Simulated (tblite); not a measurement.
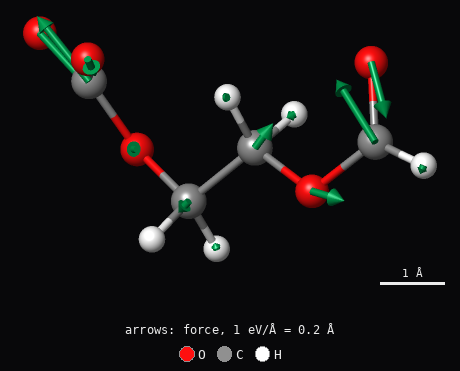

Starting geometry of C4H5O5 (charge −1) with the computed forces as green arrows. The picture is a ball-and-stick view, seen at a tilt.

Theory: GFN2-xTB geometry optimisation, gas phase in tblite. 

### Is this structure relaxed? If not, where do the atoms go?

It isn't relaxed: the largest force vector, on an O atom, is 7.15 eV/Å. The final displacements have little in common with the starting forces (cosine between the two patterns 0.20). An O atom moves most after the best rigid fit: 1.58 Å. Largest moves by element: O 1.58 Å, H 0.72 Å, C 0.60 Å. Some distances before and after: C–O 1.414 → 1.211 Å, C–O 1.386 → 1.502 Å, C–O 1.293 → 1.200 Å, C–O 1.393 → 1.306 Å. Among the angles between lasting bonds that change: O–C–O 117.1° → 134.0°, O–C–H 124.9° → 108.2°, O–C–O 113.6° → 129.2°. Among other motions, groups turn about C–O by about 75°. After 129 geometry steps the energy has fallen by 2.176 eV. The run took 0.73 s on 1 thread of Arm Neoverse V1, with other jobs on the host.
